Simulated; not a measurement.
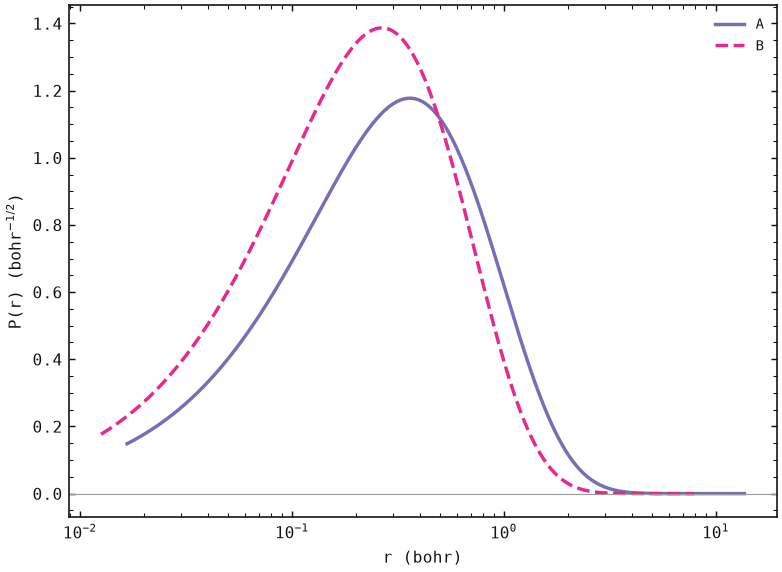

Two nuclei with the same 3 electrons, [He] 2s1, were computed: Be⁺; Li. The calculation used the in-house radial solver at this level: Dirac Kohn-Sham, BLYP, spin-unpolarised, spherical densities, point nucleus.

The plot shows P(r) = r R(r) of the 1s orbital in both runs (large components where relativistic).

Which curve belongs to which run?

A is Li (⟨r⟩ = 0.582 bohr, eigenvalue −52.1 eV); B is Be⁺ (⟨r⟩ = 0.420 bohr, eigenvalue −118.2 eV). The larger nuclear charge pulls the orbital in.

Two timed runs behind this took 0.04 s of wall time each, on one thread (processor not recorded).
